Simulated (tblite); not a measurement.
**C3H9N3Si: geometry relaxation**

- system: C3H9N3Si
- method: GFN2-xTB geometry optimisation, gas phase (tblite 0.8.0)

It belongs to a series of runs on one base structure; here: H on C replaced by CH2CN.

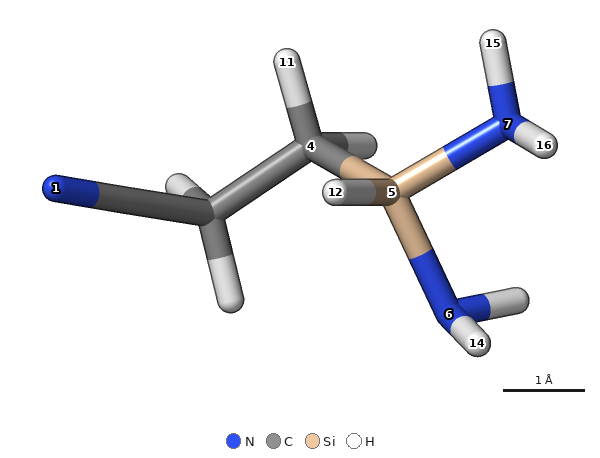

**Figure 1.** The structure as given in the input (stick view, seen at a tilt; atoms are numbered from 1 in the order of the input).

Input file
```
{"job": {"kind": "relax", "xc": "GFN2-xTB", "basis": "xTB"}, "charge": 0, "multiplicity": 1}
N      3.480100     0.581800    -0.834500
C      2.697800     0.092600    -0.130500
C      1.722100    -0.523500     0.785700
C      0.402800     0.281700     0.815100
Si    -0.650700     0.191100    -0.687300
N     -1.244400    -1.355300    -0.984500
N     -2.151800     0.925400    -0.500100
H      2.143500    -0.540900     1.797900
H      1.537700    -1.565100     0.493300
H     -0.191600    -0.103300     1.672600
H      0.620000     1.323100     1.050300
H     -0.044700     0.720800    -1.916600
H     -2.039600    -1.484700    -0.348900
H     -1.626800    -1.398800    -1.921100
H     -2.030900     1.905000    -0.226100
H     -2.631200     0.958900    -1.382300
```

The first line tells a small driver script what to run in tblite; the rest is the geometry in Å.

Launch command:
```bash
OMP_NUM_THREADS=1 python <driver script> task.json out
```

The program's output
```
step      E/eV     max force
  0    -584.13985    3.077
  1    -584.28496    5.074
  2    -584.29119    4.156
  3    -584.44301    1.150
  4    -584.49345    0.630
  5    -584.57287    1.513
  6    -584.62941    1.122
  7    -584.66584    0.484
  8    -584.69911    0.527
  9    -584.72694    0.661
 10    -584.74746    0.425
 11    -584.76361    0.336
 12    -584.77605    0.284
 13    -584.78629    0.350
 14    -584.79628    0.258
 15    -584.80520    0.253
 16    -584.81304    0.216
 17    -584.82068    0.225
 18    -584.82870    0.267
 19    -584.83612    0.244
 20    -584.84115    0.207
 21    -584.84439    0.145
 22    -584.84765    0.136
 23    -584.85135    0.194
 24    -584.85507    0.174
 25    -584.85824    0.118
 26    -584.86039    0.109
 27    -584.86179    0.082
 28    -584.86287    0.074
 29    -584.86358    0.056
 30    -584.86403    0.043
 31    -584.86442    0.060
 32    -584.86480    0.063
 33    -584.86521    0.052
 34    -584.86560    0.058
 35    -584.86604    0.060
 36    -584.86650    0.054
 37    -584.86686    0.045
 38    -584.86713    0.044
 39    -584.86739    0.042
 40    -584.86768    0.043
 41    -584.86795    0.042
 42    -584.86815    0.033
 43    -584.86829    0.028
 44    -584.86841    0.026
 45    -584.86853    0.027
 46    -584.86866    0.028
 47    -584.86879    0.030
 48    -584.86894    0.038
 49    -584.86910    0.040
 50    -584.86928    0.032
 51    -584.86948    0.045
 52    -584.86970    0.042
 53    -584.86989    0.037
 54    -584.87006    0.040
 55    -584.87022    0.038
 56    -584.87038    0.034
 57    -584.87049    0.031
 58    -584.87055    0.018
 59    -584.87059    0.014
 60    -584.87063    0.025
 61    -584.87069    0.020
 62    -584.87074    0.022
 63    -584.87076    0.010
 64    -584.87078    0.009
```

Trajectory as extended XYZ (Å, eV, eV/Å), 14 of the 65 frames kept, from step=0 to step=64
```
16
Properties=species:S:1:pos:R:3:forces:R:3 step=0 energy=-584.13985
N     3.4801    0.5818   -0.8345   -1.5260  -0.8910   1.3380
C     2.6978    0.0926   -0.1305    0.6820   0.2580  -0.5310
C     1.7221   -0.5235    0.7857    0.2270   0.5630  -0.5330
C     0.4028    0.2817    0.8151    0.5040  -0.3160   1.5660
Si   -0.6507    0.1911   -0.6873    1.5850   0.4890  -1.5600
N    -1.2444   -1.3553   -0.9845   -0.7990  -2.1070  -0.2500
N    -2.1518    0.9254   -0.5001   -1.1570   2.7530   0.7410
H     2.1435   -0.5409    1.7979    0.1690   0.0850  -0.1450
H     1.5377   -1.5651    0.4933    0.0180   0.2590  -0.1600
H    -0.1916   -0.1033    1.6726    0.3340   0.1930  -0.3630
H     0.6200    1.3231    1.0503    0.1200   0.0110   0.0340
H    -0.0447    0.7208   -1.9166    0.4380  -0.1000   0.0610
H    -2.0396   -1.4847   -0.3489    0.3450  -0.4170  -0.3260
H    -1.6268   -1.3988   -1.9211    0.0960  -0.4360   0.0770
H    -2.0309    1.9050   -0.2261   -0.5790  -0.3100   0.1110
H    -2.6312    0.9589   -1.3823   -0.4580  -0.0330  -0.0590
16
Properties=species:S:1:pos:R:3:forces:R:3 step=5 energy=-584.57287
N     3.4385    0.5605   -0.8016    0.9730   0.6250  -0.9140
C     2.6810    0.0755   -0.1131   -1.0480  -0.5870   0.9200
C     1.7242   -0.5109    0.7888   -0.1040   0.1220  -0.1170
C     0.4136    0.2819    0.8386   -0.1880  -0.0040   0.0790
Si   -0.6409    0.1842   -0.7402    0.1910   0.2520  -0.1750
N    -1.2412   -1.4276   -0.9974   -0.2170   0.1070  -0.0820
N    -2.1475    1.0184   -0.4953    0.0980   0.4730  -0.1390
H     2.1728   -0.5345    1.7815    0.1410  -0.0100   0.1560
H     1.5388   -1.5355    0.4737   -0.0820  -0.1410  -0.0770
H    -0.1772   -0.1032    1.6778    0.0920   0.0770  -0.1040
H     0.6366    1.3273    1.0650   -0.0010  -0.0770  -0.0080
H     0.0244    0.7200   -1.9444    0.1770  -0.2460   0.1950
H    -2.0331   -1.5416   -0.3640    0.2230  -0.3590  -0.1400
H    -1.6317   -1.4632   -1.9322    0.0960  -0.4190   0.0510
H    -2.0860    1.9812   -0.1947   -0.1860  -0.0340  -0.0260
H    -2.6800    0.9765   -1.3596   -0.1650   0.2190   0.3800
16
Properties=species:S:1:pos:R:3:forces:R:3 step=10 energy=-584.74746
N     3.4302    0.5610   -0.8064   -0.2860  -0.1200   0.2280
C     2.6547    0.0846   -0.1085    0.2700   0.1150  -0.3080
C     1.7049   -0.5109    0.7915    0.0290  -0.0290  -0.0700
C     0.3912    0.2850    0.8362    0.0860  -0.0360  -0.0340
Si   -0.6471    0.2195   -0.7748   -0.1780  -0.1590   0.1870
N    -1.2498   -1.3977   -1.0286   -0.0160  -0.0080  -0.0220
N    -2.0870    1.1467   -0.5325   -0.1540  -0.0070   0.0890
H     2.1969   -0.5378    1.7805   -0.2480  -0.0400  -0.1800
H     1.5142   -1.5371    0.4553    0.0120   0.0910   0.0870
H    -0.1792   -0.0937    1.6808   -0.1620  -0.0230   0.0140
H     0.6393    1.3202    1.0718   -0.0740   0.0600  -0.0370
H     0.1347    0.6488   -1.9295    0.1300  -0.1170  -0.0680
H    -1.9790   -1.6827   -0.3860    0.1940   0.0190   0.1140
H    -1.6021   -1.6238   -1.9479    0.2480   0.0800  -0.0450
H    -2.1518    2.0749   -0.1632    0.2840   0.2050   0.1300
H    -2.7776    1.0520   -1.2558   -0.1370  -0.0320  -0.0860
16
Properties=species:S:1:pos:R:3:forces:R:3 step=15 energy=-584.80520
N     3.4218    0.5744   -0.8138   -0.0410  -0.0360   0.0100
C     2.6474    0.0802   -0.1318   -0.1190   0.0380   0.0390
C     1.6855   -0.5074    0.7647   -0.0740  -0.0120   0.0090
C     0.3719    0.2866    0.8296   -0.0820   0.0330  -0.0500
Si   -0.6835    0.2285   -0.7655    0.0540   0.0730  -0.1280
N    -1.2483   -1.3827   -1.0374    0.1980  -0.0380   0.0770
N    -2.1041    1.1949   -0.5202    0.1150  -0.0820   0.0590
H     2.1489   -0.5477    1.7564    0.0350   0.0700   0.0450
H     1.5008   -1.5379    0.4578   -0.0860  -0.0340  -0.1400
H    -0.2104   -0.0920    1.6715    0.0390   0.0000  -0.0220
H     0.6153    1.3248    1.0609   -0.0360   0.0020   0.0120
H     0.1862    0.5687   -1.9073   -0.1420  -0.0430   0.0800
H    -1.9045   -1.7411   -0.3610   -0.0050  -0.0860  -0.0830
H    -1.5160   -1.6603   -1.9676    0.0070   0.0270   0.0880
H    -2.0861    2.1289   -0.1405    0.0480  -0.0920  -0.1470
H    -2.8324    1.0910   -1.2129    0.0880   0.1810   0.1530
16
Properties=species:S:1:pos:R:3:forces:R:3 step=20 energy=-584.84115
N     3.3924    0.5705   -0.8118    0.0160   0.0460  -0.0690
C     2.6048    0.0862   -0.1389    0.0010   0.0120  -0.0180
C     1.6455   -0.5076    0.7492    0.0070   0.0300   0.0110
C     0.3423    0.2961    0.8172    0.0140  -0.0060   0.1030
Si   -0.6953    0.2282   -0.7734    0.0320  -0.0650   0.0910
N    -1.1814   -1.4089   -1.0174   -0.0040  -0.0720  -0.0190
N    -2.0936    1.2069   -0.4824    0.0120   0.0700  -0.0190
H     2.1153   -0.5349    1.7399   -0.0150  -0.0830   0.0010
H     1.4608   -1.5331    0.4159   -0.0810   0.0590   0.0280
H    -0.2292   -0.0924    1.6578   -0.0920   0.0110   0.0470
H     0.5848    1.3317    1.0570    0.0040   0.0080   0.0140
H     0.1877    0.5114   -1.8995   -0.0220   0.1120  -0.1730
H    -1.8451   -1.8018   -0.3688    0.0160  -0.0310   0.0350
H    -1.4457   -1.6679   -1.9526   -0.0060  -0.0610  -0.0410
H    -2.0024    2.1561   -0.1607    0.1090   0.0260   0.0450
H    -2.8486    1.1684   -1.1485    0.0080  -0.0540  -0.0370
16
Properties=species:S:1:pos:R:3:forces:R:3 step=25 energy=-584.85824
N     3.3732    0.5776   -0.8271   -0.0980  -0.0170   0.0310
C     2.5882    0.0972   -0.1467   -0.0280  -0.0160   0.0500
C     1.6313   -0.4990    0.7501   -0.0080  -0.0120   0.0110
C     0.3284    0.3018    0.8360    0.0140   0.0130  -0.0700
Si   -0.6867    0.2126   -0.7709   -0.0120   0.0040  -0.0770
N    -1.1493   -1.4389   -1.0124   -0.0790   0.0760  -0.0230
N    -2.0695    1.2166   -0.4753    0.0460  -0.0190  -0.0300
H     2.1048   -0.5579    1.7377    0.0200  -0.0320  -0.0300
H     1.4159   -1.5130    0.4023    0.0280   0.0060   0.0010
H    -0.2596   -0.0866    1.6699    0.0650   0.0440  -0.0300
H     0.5722    1.3387    1.0670   -0.0400   0.0070   0.0500
H     0.1540    0.5297   -1.9371   -0.0860   0.0000   0.0810
H    -1.8178   -1.8343   -0.3662    0.0870   0.0110  -0.0090
H    -1.4244   -1.6867   -1.9503    0.0240  -0.0460   0.0380
H    -1.9325    2.1650   -0.1635    0.0030  -0.0330  -0.0150
H    -2.8359    1.1859   -1.1306    0.0630   0.0140   0.0220
16
Properties=species:S:1:pos:R:3:forces:R:3 step=30 energy=-584.86403
N     3.3472    0.5820   -0.8315   -0.0170   0.0260  -0.0130
C     2.5722    0.0983   -0.1430    0.0050   0.0000  -0.0170
C     1.6193   -0.4995    0.7508    0.0020  -0.0250   0.0120
C     0.3226    0.3077    0.8330   -0.0130   0.0040   0.0090
Si   -0.6882    0.2112   -0.7762    0.0070   0.0340  -0.0180
N    -1.1485   -1.4348   -1.0179    0.0120  -0.0140   0.0060
N    -2.0524    1.2306   -0.4754   -0.0310  -0.0100   0.0230
H     2.0998   -0.5739    1.7321   -0.0030  -0.0030   0.0430
H     1.4001   -1.5082    0.3945    0.0040  -0.0410  -0.0120
H    -0.2643   -0.0770    1.6668   -0.0140  -0.0240   0.0080
H     0.5577    1.3437    1.0765    0.0220   0.0130  -0.0240
H     0.1404    0.5273   -1.9420    0.0030   0.0160  -0.0170
H    -1.7809   -1.8610   -0.3593    0.0140   0.0000   0.0320
H    -1.4009   -1.7177   -1.9500   -0.0050  -0.0070  -0.0060
H    -1.8996    2.1751   -0.1632   -0.0080   0.0140  -0.0030
H    -2.8321    1.2053   -1.1123    0.0220   0.0160  -0.0240
16
Properties=species:S:1:pos:R:3:forces:R:3 step=34 energy=-584.86560
N     3.3347    0.5888   -0.8344   -0.0190   0.0140  -0.0040
C     2.5689    0.0965   -0.1416   -0.0010  -0.0050   0.0100
C     1.6196   -0.5058    0.7545    0.0000   0.0110  -0.0100
C     0.3240    0.3078    0.8336    0.0020  -0.0320  -0.0150
Si   -0.6860    0.2141   -0.7782   -0.0110  -0.0070   0.0050
N    -1.1463   -1.4337   -1.0174    0.0040  -0.0050   0.0100
N    -2.0559    1.2263   -0.4680   -0.0070   0.0090  -0.0250
H     2.0979   -0.5788    1.7390   -0.0210  -0.0120  -0.0260
H     1.4014   -1.5150    0.3929    0.0030   0.0240   0.0330
H    -0.2651   -0.0789    1.6657   -0.0080   0.0130  -0.0070
H     0.5602    1.3460    1.0739    0.0230  -0.0520  -0.0100
H     0.1321    0.5385   -1.9497    0.0040   0.0060   0.0030
H    -1.7727   -1.8579   -0.3498    0.0410   0.0150  -0.0270
H    -1.4027   -1.7209   -1.9485   -0.0050   0.0050   0.0520
H    -1.8967    2.1736   -0.1657   -0.0180   0.0040   0.0080
H    -2.8212    1.2084   -1.1234    0.0140   0.0140   0.0000
16
Properties=species:S:1:pos:R:3:forces:R:3 step=39 energy=-584.86739
N     3.3104    0.6027   -0.8399    0.0010  -0.0020   0.0100
C     2.5612    0.0952   -0.1400   -0.0080   0.0140  -0.0180
C     1.6157   -0.5126    0.7552    0.0000  -0.0240  -0.0030
C     0.3219    0.3010    0.8295   -0.0040   0.0130   0.0010
Si   -0.6873    0.2189   -0.7817    0.0010   0.0040  -0.0180
N    -1.1357   -1.4318   -1.0149    0.0240  -0.0050   0.0080
N    -2.0560    1.2336   -0.4667    0.0210   0.0040  -0.0340
H     2.0883   -0.5890    1.7406    0.0130   0.0110   0.0090
H     1.3993   -1.5210    0.3966   -0.0070  -0.0370  -0.0180
H    -0.2717   -0.0774    1.6616   -0.0080  -0.0080   0.0030
H     0.5685    1.3352    1.0680    0.0020   0.0260   0.0110
H     0.1281    0.5464   -1.9556   -0.0130  -0.0010   0.0230
H    -1.7434   -1.8643   -0.3379    0.0000  -0.0070   0.0360
H    -1.3990   -1.7337   -1.9378   -0.0070   0.0210  -0.0160
H    -1.8947    2.1806   -0.1630   -0.0030  -0.0110   0.0150
H    -2.8133    1.2250   -1.1310   -0.0120   0.0020  -0.0110
16
Properties=species:S:1:pos:R:3:forces:R:3 step=44 energy=-584.86841
N     3.2980    0.6108   -0.8400    0.0050   0.0010   0.0020
C     2.5531    0.0948   -0.1418   -0.0030  -0.0220   0.0000
C     1.6126   -0.5209    0.7542   -0.0100   0.0160  -0.0030
C     0.3213    0.2991    0.8284   -0.0020   0.0000   0.0090
Si   -0.6868    0.2202   -0.7838    0.0120   0.0030   0.0150
N    -1.1244   -1.4348   -1.0100   -0.0050   0.0070   0.0010
N    -2.0532    1.2383   -0.4778   -0.0130  -0.0060   0.0010
H     2.0862   -0.5917    1.7403    0.0040  -0.0090  -0.0190
H     1.3976   -1.5312    0.3956   -0.0030   0.0230   0.0020
H    -0.2765   -0.0776    1.6587    0.0060   0.0020   0.0030
H     0.5742    1.3326    1.0677   -0.0110  -0.0080   0.0060
H     0.1245    0.5527   -1.9557    0.0200  -0.0020  -0.0170
H    -1.7249   -1.8661   -0.3246    0.0160  -0.0060  -0.0010
H    -1.4015   -1.7314   -1.9312   -0.0130   0.0030   0.0100
H    -1.8964    2.1798   -0.1563   -0.0010  -0.0080   0.0030
H    -2.8114    1.2344   -1.1408   -0.0010   0.0060  -0.0140
16
Properties=species:S:1:pos:R:3:forces:R:3 step=49 energy=-584.86910
N     3.2924    0.6147   -0.8383    0.0120  -0.0160  -0.0140
C     2.5485    0.0898   -0.1457    0.0040   0.0390   0.0060
C     1.6087   -0.5226    0.7522    0.0120  -0.0090  -0.0020
C     0.3196    0.2992    0.8310    0.0010   0.0030  -0.0070
Si   -0.6830    0.2240   -0.7845   -0.0210  -0.0060  -0.0160
N    -1.1184   -1.4321   -1.0065    0.0000  -0.0080  -0.0100
N    -2.0553    1.2372   -0.4866    0.0000  -0.0010   0.0110
H     2.0887   -0.5973    1.7344   -0.0020   0.0020   0.0120
H     1.3924   -1.5317    0.3944   -0.0260  -0.0090  -0.0110
H    -0.2780   -0.0784    1.6608   -0.0010  -0.0040   0.0010
H     0.5735    1.3313    1.0723    0.0000   0.0110   0.0110
H     0.1291    0.5554   -1.9588    0.0010  -0.0100   0.0230
H    -1.7049   -1.8699   -0.3132    0.0170   0.0040   0.0070
H    -1.4118   -1.7265   -1.9231   -0.0100   0.0000  -0.0040
H    -1.9005    2.1734   -0.1496   -0.0120   0.0060   0.0000
H    -2.8086    1.2426   -1.1558    0.0250  -0.0010  -0.0040
16
Properties=species:S:1:pos:R:3:forces:R:3 step=54 energy=-584.87006
N     3.2898    0.6135   -0.8420   -0.0050  -0.0050   0.0040
C     2.5432    0.0938   -0.1484    0.0060  -0.0290  -0.0090
C     1.6045   -0.5240    0.7482   -0.0100   0.0170   0.0010
C     0.3169    0.3007    0.8329   -0.0030   0.0050   0.0080
Si   -0.6831    0.2271   -0.7858    0.0130   0.0000   0.0260
N    -1.1102   -1.4309   -1.0063    0.0080  -0.0010  -0.0030
N    -2.0589    1.2369   -0.4918    0.0110   0.0070   0.0000
H     2.0891   -0.6051    1.7282   -0.0210   0.0010  -0.0010
H     1.3762   -1.5305    0.3876    0.0280   0.0240  -0.0150
H    -0.2798   -0.0806    1.6620   -0.0070  -0.0070  -0.0090
H     0.5706    1.3314    1.0817    0.0030   0.0010  -0.0100
H     0.1383    0.5527   -1.9551   -0.0120   0.0030   0.0160
H    -1.6687   -1.8767   -0.2954    0.0020  -0.0100  -0.0020
H    -1.4297   -1.7228   -1.9148   -0.0150  -0.0060  -0.0030
H    -1.9093    2.1688   -0.1404   -0.0030   0.0040   0.0020
H    -2.7965    1.2548   -1.1777    0.0050  -0.0050  -0.0070
16
Properties=species:S:1:pos:R:3:forces:R:3 step=59 energy=-584.87059
N     3.2885    0.6108   -0.8443    0.0100  -0.0040  -0.0090
C     2.5416    0.0917   -0.1507   -0.0010   0.0080   0.0110
C     1.6016   -0.5224    0.7464    0.0030  -0.0030  -0.0010
C     0.3152    0.3024    0.8356    0.0000  -0.0050  -0.0020
Si   -0.6820    0.2279   -0.7824   -0.0060  -0.0040  -0.0030
N    -1.1042   -1.4315   -1.0066   -0.0100  -0.0010   0.0040
N    -2.0590    1.2373   -0.4957   -0.0070   0.0030  -0.0030
H     2.0847   -0.6087    1.7262   -0.0040   0.0000   0.0050
H     1.3735   -1.5258    0.3794    0.0080  -0.0090  -0.0030
H    -0.2823   -0.0835    1.6617    0.0030   0.0080   0.0050
H     0.5700    1.3325    1.0855   -0.0080  -0.0020   0.0000
H     0.1400    0.5541   -1.9493    0.0050   0.0100  -0.0080
H    -1.6476   -1.8818   -0.2865    0.0050  -0.0130  -0.0020
H    -1.4455   -1.7197   -1.9088    0.0000   0.0080   0.0060
H    -1.9163    2.1665   -0.1347    0.0040   0.0030   0.0000
H    -2.7857    1.2593   -1.1929   -0.0040   0.0010  -0.0010
16
Properties=species:S:1:pos:R:3:forces:R:3 step=64 energy=-584.87078
N     3.2895    0.6075   -0.8465    0.0020  -0.0010   0.0060
C     2.5422    0.0932   -0.1496    0.0020   0.0000  -0.0010
C     1.6011   -0.5223    0.7457    0.0020   0.0020   0.0030
C     0.3140    0.3017    0.8357    0.0000   0.0000   0.0000
Si   -0.6830    0.2283   -0.7823   -0.0020  -0.0010  -0.0010
N    -1.1046   -1.4311   -1.0055    0.0000  -0.0010  -0.0030
N    -2.0598    1.2389   -0.4982   -0.0010  -0.0030   0.0000
H     2.0813   -0.6104    1.7267    0.0050  -0.0010   0.0010
H     1.3762   -1.5256    0.3752    0.0000   0.0030   0.0050
H    -0.2826   -0.0825    1.6633    0.0000  -0.0060   0.0000
H     0.5674    1.3319    1.0862    0.0030   0.0010  -0.0060
H     0.1414    0.5570   -1.9479   -0.0080   0.0000   0.0030
H    -1.6372   -1.8898   -0.2828    0.0040  -0.0010   0.0030
H    -1.4520   -1.7172   -1.9057   -0.0050   0.0010  -0.0060
H    -1.9179    2.1667   -0.1330    0.0000  -0.0010  -0.0070
H    -2.7836    1.2625   -1.1984   -0.0040   0.0070   0.0030
```

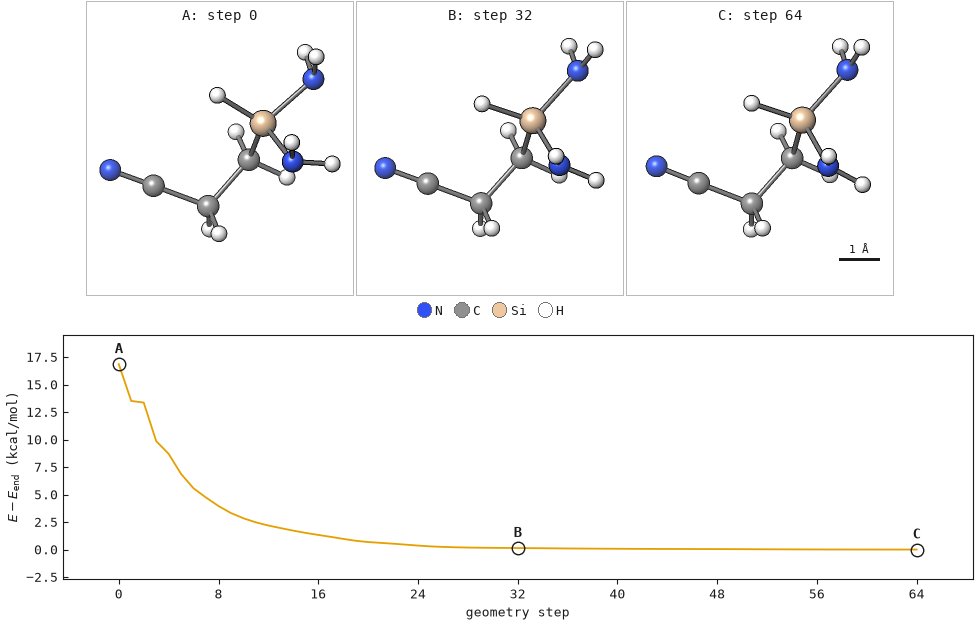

**Figure 2.** Frames of the relaxation (ball-and-stick view, seen at a tilt) above the curves, on which the letters mark them (steps are counted from 0).

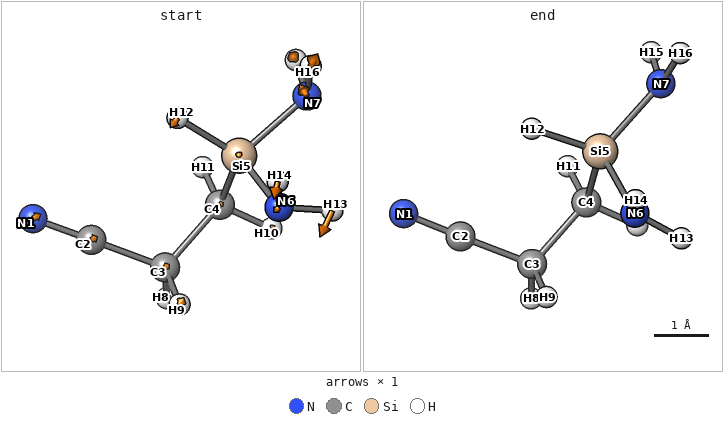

**Figure 3.** Before (left) and after (right) the relaxation, at one scale (ball-and-stick view, seen at a tilt). The orange arrows give the displacements, at true length. After 64 geometry steps the energy has fallen by 16.9 kcal/mol. The largest force component goes from 2.8 to 0.008 eV/Å. The atom that moves furthest after the best rigid fit is H13 (0.57 Å). By element the largest moves are H 0.57 Å, N 0.33 Å, C 0.16 Å, Si 0.11 Å. Distances before and after: C4–Si5 1.837 → 1.902 Å, Si5–N6 1.683 → 1.727 Å, C2–C3 1.473 → 1.437 Å, C4–H10 1.112 → 1.090 Å. Among the angles that change: N6–Si5–N7 96.1° → 112.8°, Si5–N6–H13 106.3° → 118.3°, Si5–N7–H15 110.0° → 119.0°. (Atoms are counted from 1 in the order of the input.)

Summary

- outcome: converged
- total energy: −584.8708 eV
- hardware: 1 CPU thread, shared host
- wall time: 0.68 s
- peak memory: 0.18 GiB

Hardware used: one thread of Arm Neoverse N1. The machine was shared with other jobs.
